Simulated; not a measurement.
NaHgF$_{3}$: single-point calculation

- system: NaHgF$_{3}$ (5 atoms in the cell)
- method: DFT, PBE, plane waves, PAW, no spin polarisation

The structure was built on a prototype by a generator; it need not be a known phase. The geometry comes from this level: r2SCAN (a point of a series of strains). It belongs to a series of runs on one base structure; here: uniaxial_x strain -5.0%. Figures and captions count atoms from 1; the log counts them from 0 in places.

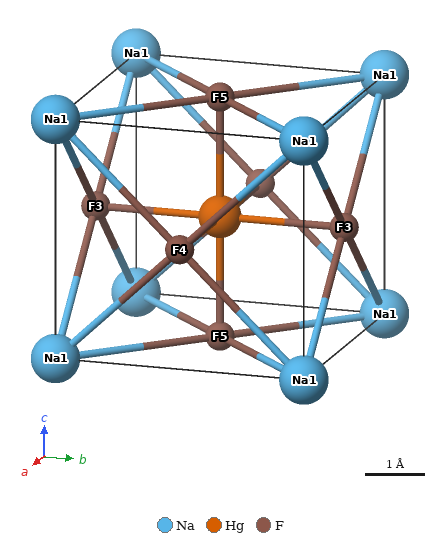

Fig. 1: The structure (ball-and-stick view of the cell of the calculation, set on other vectors, seen slightly off an axis; atoms are numbered from 1 in the order of the input).

### Key numbers

| quantity | value |
| --- | --- |
| outcome | converged |
| space group (tolerance 0.01 Å) | P4/mmm (123) |
| electrons treated | 50 |
| free energy | −17725.1760 eV |
| Fermi energy | 4.804 eV |
| band gap | 0.05 eV |
| pressure | 6.19 GPa |
| largest force (length of the vector) | under 0.001 eV/Å |
| hardware | 4 threads of AMD EPYC (Zen 3), 189 GiB of memory available, shared host |
| wall time | 3.4 s (CPU time 11 s) |
| peak memory | 0.45 GiB |

Spin–orbit coupling is left out, which matters for Hg.

### The input
```yaml
crystal:
  lattice:
    - [4.273879383, 0.0, 0.0]
    - [0.0, 4.4988204031, 0.0]
    - [0.0, 0.0, 4.4988204031]
  atoms:
    - { symbol: Na, position: [0.0, 0.0, 0.0] }
    - { symbol: Hg, position: [0.5, 0.5, 0.5] }
    - { symbol: F, position: [0.5, 0.5, 0.0] }
    - { symbol: F, position: [0.5, 0.0, 0.5] }
    - { symbol: F, position: [0.0, 0.5, 0.5] }
kpoints:
  mp_grid: { grid: [6, 6, 6] }
  band_path:
    path: [[0.0, 0.0, 0.0], [0.0, 0.5, 0.0], [0.5, 0.5, 0.0], [0.5, 0.5, 0.5]]
    npoints: 1
hamiltonian:
  xc: pbe
scf:
  occupations: { method: fermi_dirac, width: 0.02 }
  n_extra_bands: 5
output:
  forces: true
  stress: true
  eigenvalues: true
  write_density: true
  write_potential: true
  elf: true
  volumetric_format: npy
```

Run as:
```bash
dft run input.yaml --threads 4 --pin off --max-ram 4608MiB --backend cpu --events-out ev --progress --plain --runs-dir out
```

### What the program printed
```
scf.n_extra_bands = 5 over 25 filled bands (N_el = 50.0): the run solves 30 bands
Engine: dft, x86_64-unknown-linux-gnu
Pseudopotentials: kind: paw
Pseudopotential: Na, paw, valence charge 9, recommended cutoff 420 eV (normal), Na.paw
Pseudopotential: Hg, paw, valence charge 20, recommended cutoff 420 eV (normal), Hg.paw
Pseudopotential: F, paw, valence charge 7, recommended cutoff 420 eV (normal), F.paw
Functional definition: PBE
  parameter kappa = 0.804
  parameter beta = 0.06672455060314922
  exchange = pbe_x(kappa = kappa, mu = beta*pi^2/3)
  correlation = pbe_c(beta = beta)
Crystal: 5 atoms, lattice volume = 86.501 Å³
Basis set: ecut = 420 eV, 1695 PW (Γ), exchange–correlation on 60×64×64 points (8 copies of the dense FFT grid, shifted against one another)
Bands: 30, of which v1, the nominal top of the filled ones, is band 25 counted from 1 (24 counted from 0)
Symmetry: 16 space group operations
Space group: P4/mmm (ITA 123), of the structure as read, at distance tolerance 4.4e-5 Å
k-points: 40 of 216
Non-local potential: Na, projectors of the file, l = 0: 3, l = 1: 2, l = 2: 1
Non-local potential: Hg, projectors of the file, l = 0: 3, l = 1: 2, l = 2: 2, l = 3: 1
Non-local potential: F, projectors of the file, l = 0: 2, l = 1: 2, l = 2: 1
PAW form: soft (Blöchl's): semilocal exchange-correlation on the pseudo side does not see the compensation charge
PAW one-centre angular grid: Na, 110 points (default); XC on 64 Gauss nodes
PAW one-centre angular grid: Hg, 590 points (default); XC on 64 Gauss nodes
PAW one-centre angular grid: F, 110 points (default); XC on 64 Gauss nodes
Initial density: superposition of atomic densities (neutral atoms: chi_scale 0, normalization atom), corrected by the library's trained network
Initial wavefunctions: pseudopotential atomic-orbital guess
Functional: x = pbe(κ = 0.804, μ = 0.2195149727645171), c = pbe(β = 0.06672455060314922)
SCF iter   1: F=—  HF=-17725.173941 eV  |F-HF|=—  |Δ(HF+E_count)|=         —  Δρ=9.95e-4  dr2=9.41e-4  ethr=1.77e-3  ⟨swp⟩=6.1  Hψ=4938  notcnv=0
preconditioner: auto → none  [metal: Δε(μ)=0.039 eV  Ē_g=16.398 eV  σ=0.020 eV  W_gap=0.46  n_scr=26 (ndim 8)  ℏωp=25.3 eV  f_vac=0.303  D(μ)=0.20/eV (n_scr^D=0)  sad-step TF]
SCF iter   2: F=—  HF=-17725.175919 eV  |F-HF|=—  |Δ(HF+E_count)|=   1.98e-3  Δρ=6.61e-4  dr2=3.33e-4  ethr=1.88e-6  ⟨swp⟩=2.6  Hψ=2657  notcnv=0  defer=20
SCF iter   3: F=—  HF=-17725.176129 eV  |F-HF|=—  |Δ(HF+E_count)|=   2.10e-4  Δρ=3.23e-4  dr2=6.95e-5  ethr=6.67e-7  ⟨swp⟩=2.0  Hψ=1924  notcnv=0  defer=20
SCF iter   4: F=—  HF=-17725.175972 eV  |F-HF|=—  |Δ(HF+E_count)|=   1.57e-4  Δρ=1.91e-4  dr2=2.44e-5  ethr=1.39e-7  ⟨swp⟩=2.0  Hψ=2123  notcnv=0  defer=20
SCF iter   5: F=—  HF=-17725.175972 eV  |F-HF|=—  |Δ(HF+E_count)|=   5.74e-7  Δρ=1.17e-4  dr2=8.49e-6  ethr=4.89e-8  ⟨swp⟩=2.0  Hψ=1843  notcnv=0  defer=20
SCF iter   6: F=—  HF=-17725.175971 eV  |F-HF|=—  |Δ(HF+E_count)|=   1.49e-6  Δρ=2.54e-5  dr2=3.52e-7  ethr=1.70e-8  ⟨swp⟩=2.0  Hψ=1782  notcnv=0  defer=20
SCF iter   7: F=-17725.175971 eV  HF=-17725.175971 eV  |F-HF|=1.98e-8  |Δ(HF+E_count)|=   1.67e-7  Δρ=5.09e-6  dr2=9.34e-9  ethr=2.00e-10  ⟨swp⟩=11.5  Hψ=7788  notcnv=0
SCF 1 converged in 7 iterations: F = -17725.175971 eV  dr2 = 9.34e-9
  greatest PAW one-centre occupation: 1.000 electrons in one spin orbital (limit 2), on the Hg atom at site 1 (counted from 0), in its partial waves of l = 1
```

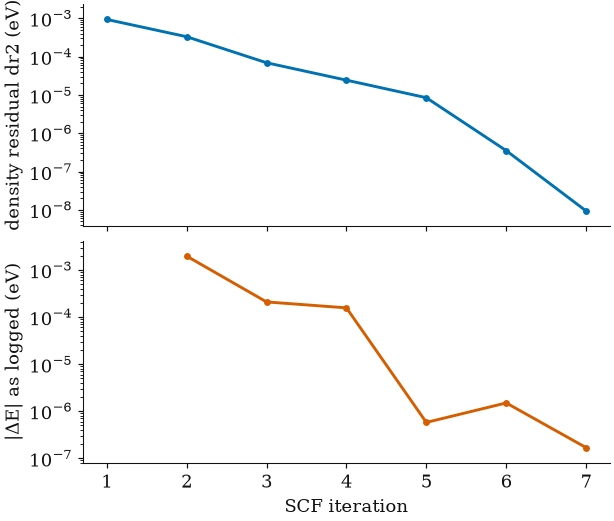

Fig. 2: Convergence of the self-consistent field: density residual dr2 and size of the energy change against the SCF iteration. The residual falls at every step.

```
NSCF: frozen V_eff on 4 k-points
SCF converged after 7 iterations
Free energy (F): -17725.175971 eV
Harris-Foulkes:  -17725.175971 eV  (|F-HF|=1.98e-8)
Internal energy: -17725.175731 eV  (E = F + TS)
E sigma→0 (E₀):  -17725.175851 eV
Entropy (-TS):   -0.000240 eV (-0.048 meV/atom)
Fermi energy:    4.804450 eV
--- Per-component energies (eV) ---
  E_band       = -854.120780
  E_kinetic    = 1343.587364
  E_local      = -6762.963173  (includes V_loc(G=0)·N_el)
  E_nonlocal   = 412.741284
  E_hartree    = 2724.312158
  E_xc         = -497.487740
  E_vxc        = -617.458773  (∫ρ·V_xc dr)
  E_paw        = -10809.788124  (= ΣΔE_a)
  E_vpaw       = -678.658501  (= ΣTr[D̂ρ^β])
  E_aug_tail   = 0.006906  (compensation charges beyond the density's cutoff)
  E_ewald      = -4135.584405
  E_smearing   = -0.000240  (= −TS)
  E_closure    = 0.000000  (closes the sum)
  Σ components = -17725.175971   (vs F -17725.175971, Δ=0.00e0)
--- Forces (eV/Å), atoms counted from 1 ---
  atom   1  Na    -0.00000000     0.00000000     0.00000000
  atom   2  Hg     0.00000000     0.00000000     0.00000000
  atom   3  F      0.00000000    -0.00000000    -0.00000000
  atom   4  F      0.00000000     0.00000000     0.00000000
  atom   5  F      0.00000000     0.00000000     0.00000000
  max |Σ_I F_I| component: 1.58e-28 eV/Å
--- Stress (GPa, compression-positive) ---
        9.311526      -0.000000      -0.000000
       -0.000000       4.634758       0.000000
       -0.000000       0.000000       4.634758
  P = ⅓ Tr σ = 6.1937 GPa (61.937 kbar)
--- Band table (eV; the first three rows and the last of 40) ---
  k-point 0: bands = ["-107.9621", "-56.5539", "-56.5148", "-56.5148", "-47.2859", "-19.1870", "-19.1870", "-19.1825", "-18.0796", "-17.4348", "-17.2930", "-0.5625", "-0.1948", "-0.1948", "-0.1449", "-0.1220", "-0.1220", "0.4274", "0.5332", "1.1964", "1.1964", "1.4475", "1.5224", "1.5224", "1.5673", "4.8266", "9.4605", "13.9340", "13.9340", "14.1526"]
  k-point 1: bands = ["-107.9621", "-56.5539", "-56.5148", "-56.5148", "-47.2859", "-19.1887", "-19.1870", "-19.1825", "-18.0731", "-17.4176", "-17.2922", "-1.0150", "-0.5714", "-0.3426", "-0.2950", "-0.1938", "-0.0253", "0.5017", "0.6757", "1.2029", "1.3638", "1.4904", "1.6619", "1.6769", "1.7773", "5.3428", "9.5512", "12.7651", "14.0145", "14.3722"]
  k-point 2: bands = ["-107.9621", "-56.5539", "-56.5150", "-56.5148", "-47.2859", "-19.1919", "-19.1869", "-19.1824", "-18.0607", "-17.3813", "-17.2912", "-1.9218", "-0.6141", "-0.5493", "-0.4321", "-0.1916", "0.0118", "0.5047", "0.6250", "1.2087", "1.3359", "1.5053", "1.9164", "1.9294", "2.2400", "6.5846", "9.4067", "12.2006", "14.2875", "14.8174"]
  k-point 39: bands = ["-107.9621", "-56.5546", "-56.5150", "-56.5150", "-47.2858", "-19.1884", "-19.1884", "-19.1857", "-17.8745", "-17.2841", "-17.2841", "-3.1849", "-2.2777", "-2.1576", "-1.4373", "-1.4373", "-1.1064", "1.7675", "1.7675", "1.9037", "2.0337", "2.0768", "2.0768", "4.3798", "4.7785", "10.4837", "10.6798", "12.0302", "12.0302", "12.2014"]
```

### File bands.tsv
```
# k_distance	band_0	band_1	band_2	band_3	band_4	band_5	band_6	band_7	band_8	band_9	band_10	band_11	band_12	band_13	band_14	band_15	band_16	band_17	band_18	band_19	band_20	band_21	band_22	band_23	band_24	band_25	band_26	band_27	band_28	band_29
# fermi_ev = 4.804450
# lock_threshold_ev = 1e-6
# [0, 0, 0] at k_distance = 0.000000
# [0, 0.5, 0] at k_distance = 0.698315
# [0.5, 0.5, 0] at k_distance = 1.433383
# [0.5, 0.5, 0.5] at k_distance = 2.131698
# levels_relative_to = fermi_ev
# free_energy_ev = -17725.175971
# largest_residual_norms_ev = 5.210e-4 4.997e-4 4.896e-4 5.882e-4 5.130e-4 5.569e-4 6.441e-4 6.152e-4 1.761e-4 1.755e-4 1.704e-4 8.047e-4 4.554e-4 7.071e-4 8.058e-4 6.215e-4 1.159e-3 1.243e-3 1.258e-3 7.329e-4 8.501e-4 8.501e-4 7.439e-4 1.013e-3 9.123e-4 1.237e-3 1.391e-3 7.018e-4 1.750e-3 1.553e-3
0.000000	-112.766502	-61.358338	-61.319228	-61.319228	-52.090362	-23.991491	-23.991491	-23.986996	-22.884007	-22.239286	-22.097499	-5.366926	-4.999290	-4.999290	-4.949321	-4.926429	-4.926429	-4.377093	-4.271244	-3.608009	-3.608009	-3.356913	-3.282055	-3.282055	-3.237163	0.022140	4.656073	9.129594	9.129594	9.348155
0.698315	-112.766504	-61.358339	-61.319468	-61.319223	-52.090335	-23.997981	-23.991311	-23.986802	-22.859321	-22.166321	-22.095843	-7.064261	-5.459608	-5.436368	-5.272408	-4.994974	-4.783625	-4.298853	-4.219478	-3.594111	-3.492562	-3.296287	-2.770145	-2.756014	-2.416465	2.727807	4.057090	7.502415	9.991187	10.070641
1.433383	-112.766501	-61.359005	-61.319434	-61.319189	-52.090270	-23.994850	-23.992068	-23.990931	-22.678935	-22.182434	-22.088362	-7.993802	-7.040331	-6.273465	-5.810141	-5.423222	-4.476621	-3.595154	-3.586287	-3.542704	-3.041521	-2.808371	-2.764000	-2.752379	-0.133990	4.696196	5.661199	6.020238	6.174458	9.876966
2.131698	-112.766504	-61.359004	-61.319433	-61.319433	-52.090245	-23.992893	-23.992893	-23.990147	-22.678966	-22.088501	-22.088501	-7.989388	-7.082153	-6.962072	-6.241781	-6.241781	-5.910864	-3.036920	-3.036920	-2.900732	-2.770785	-2.727630	-2.727630	-0.424639	-0.025951	5.679208	5.875316	7.225714	7.225714	7.396947
```

### File rho_z.tsv
```
# z_ang	rho[e/angstrom^3]
# format = dft-planar-average/11
# lattice	4.273879383	0.000000000	0.000000000
# lattice	0.000000000	4.498820403	0.000000000
# lattice	0.000000000	0.000000000	4.498820403
# sites	5
# site	11	0.000000000	0.000000000	0.000000000
# site	80	2.136939691	2.249410202	2.249410202
# site	9	2.136939691	2.249410202	0.000000000
# site	9	2.136939691	0.000000000	2.249410202
# site	9	0.000000000	2.249410202	2.249410202
0.000000	1.057214e0
0.140588	9.462145e-1
0.281176	6.774520e-1
0.421764	3.898307e-1
0.562353	1.945569e-1
0.702941	1.043635e-1
0.843529	7.065953e-2
0.984117	6.310963e-2
1.124705	7.649751e-2
1.265293	1.135189e-1
1.405881	1.916144e-1
1.546470	3.421343e-1
1.687058	5.899755e-1
1.827646	9.465807e-1
1.968234	1.367410e0
2.108822	1.718488e0
2.249410	1.854935e0
2.389998	1.718488e0
2.530586	1.367410e0
2.671175	9.465807e-1
2.811763	5.899755e-1
2.952351	3.421343e-1
3.092939	1.916144e-1
3.233527	1.135189e-1
3.374115	7.649751e-2
3.514703	6.310963e-2
3.655292	7.065953e-2
3.795880	1.043635e-1
3.936468	1.945569e-1
4.077056	3.898307e-1
4.217644	6.774520e-1
4.358232	9.462145e-1
```

### File v_z.tsv
```
# z_ang	v_es[eV]	v_tot[eV]
# format = dft-planar-average/11
# xc	pbe
# density_cutoff_ev	1680
# datasets	Na=:simpson_from_first_knot:soft	Hg=:simpson_from_first_knot:soft	F=:simpson_from_first_knot:soft
# lattice	4.273879383	0.000000000	0.000000000
# lattice	0.000000000	4.498820403	0.000000000
# lattice	0.000000000	0.000000000	4.498820403
# sites	5
# site	11	0.000000000	0.000000000	0.000000000
# site	80	2.136939691	2.249410202	2.249410202
# site	9	2.136939691	2.249410202	0.000000000
# site	9	2.136939691	0.000000000	2.249410202
# site	9	0.000000000	2.249410202	2.249410202
0.000000	6.845000e-1	-7.725742e0
0.140588	1.130609e0	-7.125485e0
0.281176	2.414949e0	-5.402213e0
0.421764	4.184279e0	-3.023062e0
0.562353	5.962515e0	-5.507044e-1
0.702941	7.198007e0	1.348731e0
0.843529	7.660414e0	2.208209e0
0.984117	7.808630e0	2.316809e0
1.124705	7.757536e0	1.936601e0
1.265293	7.368175e0	8.332389e-1
1.405881	6.514411e0	-1.032674e0
1.546470	5.074690e0	-3.689744e0
1.687058	2.616907e0	-7.482755e0
1.827646	-8.911200e-2	-1.139015e1
1.968234	-2.281676e0	-1.455380e1
2.108822	-3.688260e0	-1.655303e1
2.249410	-4.135380e0	-1.721976e1
2.389998	-3.688260e0	-1.655303e1
2.530586	-2.281676e0	-1.455380e1
2.671175	-8.911200e-2	-1.139015e1
2.811763	2.616907e0	-7.482755e0
2.952351	5.074690e0	-3.689744e0
3.092939	6.514411e0	-1.032674e0
3.233527	7.368175e0	8.332389e-1
3.374115	7.757536e0	1.936601e0
3.514703	7.808630e0	2.316809e0
3.655292	7.660414e0	2.208209e0
3.795880	7.198007e0	1.348731e0
3.936468	5.962515e0	-5.507044e-1
4.077056	4.184279e0	-3.023062e0
4.217644	2.414949e0	-5.402213e0
4.358232	1.130609e0	-7.125485e0
```

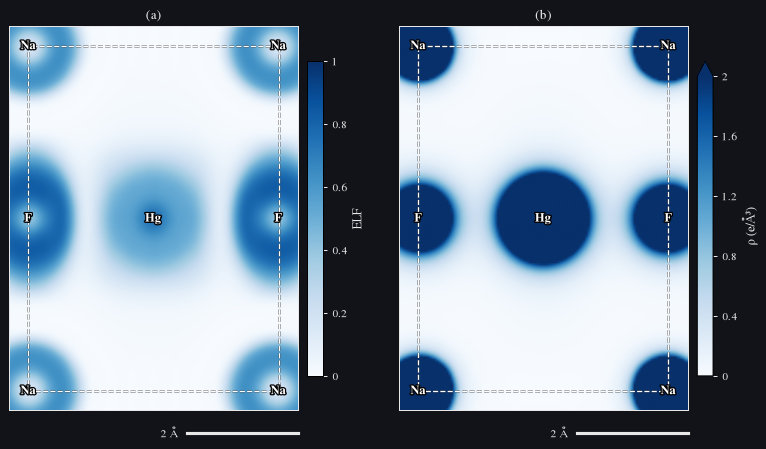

Fig. 3: (a) ELF; (b) valence pseudo-density on the (011̄) plane of the conventional cell. Atoms in the plane: Na, Hg and F. Hg–F (2.25 Å): the density is about 0.5 e/Å³ at the midpoint; the ELF is about 0.15 at the midpoint. Away from the nuclei the density in this plane falls to 0.005 e/Å³ at its lowest. The strong features right at Na and Hg lie inside the PAW spheres (semicore, d or f shells) and say nothing about bonding. The fields are those of the smooth PAW valence density.

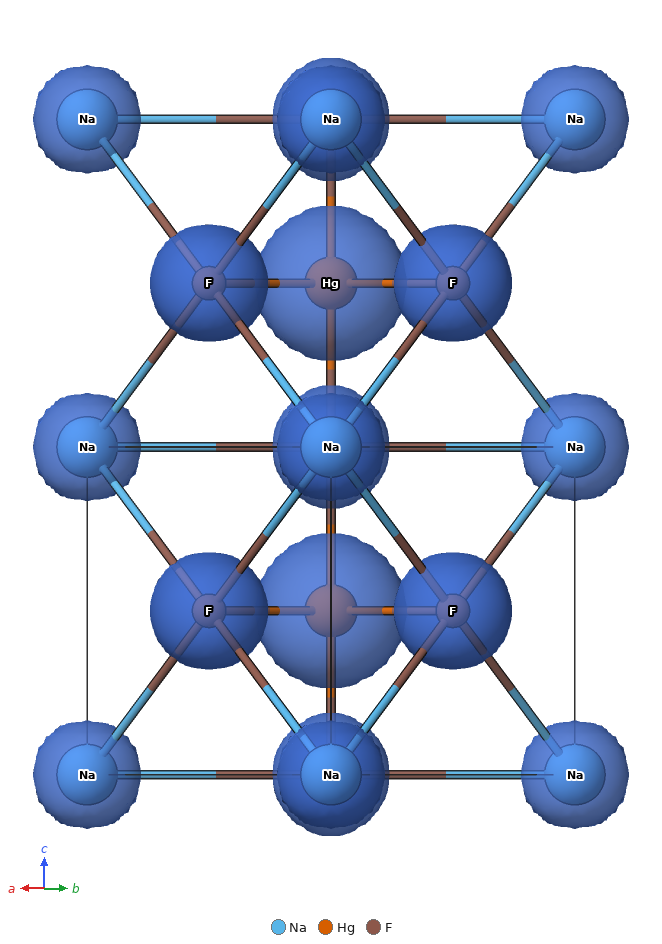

Fig. 4: Isosurface of the valence electron density at 0.8 e/Å³ (blue), seen along [110]. Sticks mark near contacts. The outline is the cell set on symmetry axes. At this value the density breaks into separate islands; it holds about 80 % of the electrons treated as valence (semicore included). It is pinched off along the Hg–F (2.14 Å), Na–F (3.10 Å), Hg–F (2.25 Å) and Na–F (3.18 Å) contacts. On the grid the lowest density along these lines, outside the cores, is 0.58 e/Å³ (Hg–F, 2.14 Å), 0.02 e/Å³ (Na–F, 3.10 Å), 0.45 e/Å³ (Hg–F, 2.25 Å) and 0.02 e/Å³ (Na–F, 3.18 Å).
